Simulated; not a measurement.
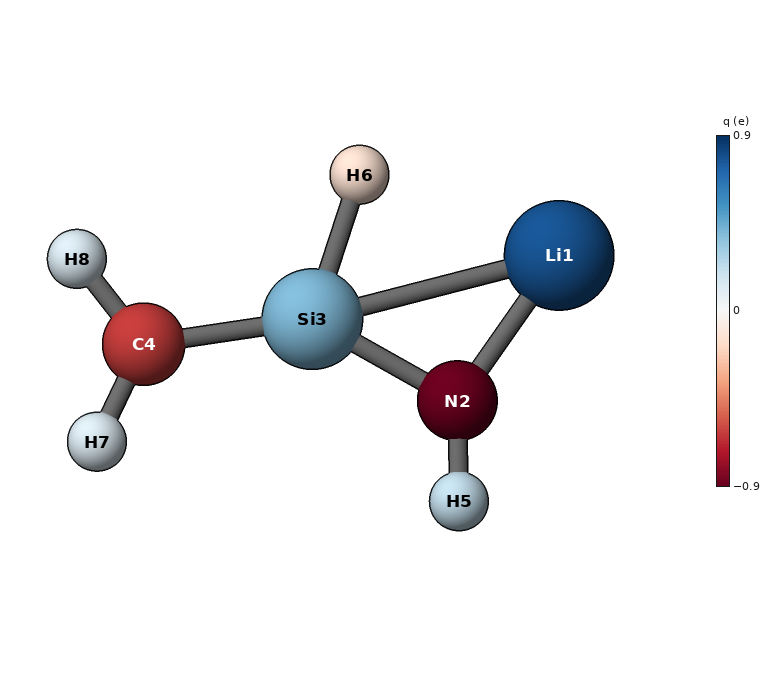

Atoms are coloured by their Mulliken charges. Computed geometry: PBE0-D4/def2-TZVP optimisation. No frequency run is at hand to confirm it as a minimum. Properties computed with RKS PBE0-D4/def2-TZVP.

> Which atom carries the highest charge (most positive or least negative)?

Li1 (0.77 e).

> And the lowest?

N2 (−0.88 e).

List the Mulliken charges.

| atom | value (e) |
| --- | --- |
| Li1 | 0.77 |
| N2 | −0.88 |
| Si3 | 0.40 |
| C4 | −0.62 |
| H5 | 0.21 |
| H6 | −0.14 |
| H7 | 0.13 |
| H8 | 0.13 |

Mulliken values depend strongly on the basis set and can even reverse the polarity of a bond.

Timing: the PBE0-D4/def2-TZVP run behind this (8 atoms in its input) took 29 s of wall time on 2 threads of Arm Neoverse V1. The host was shared, and the program was a development build.
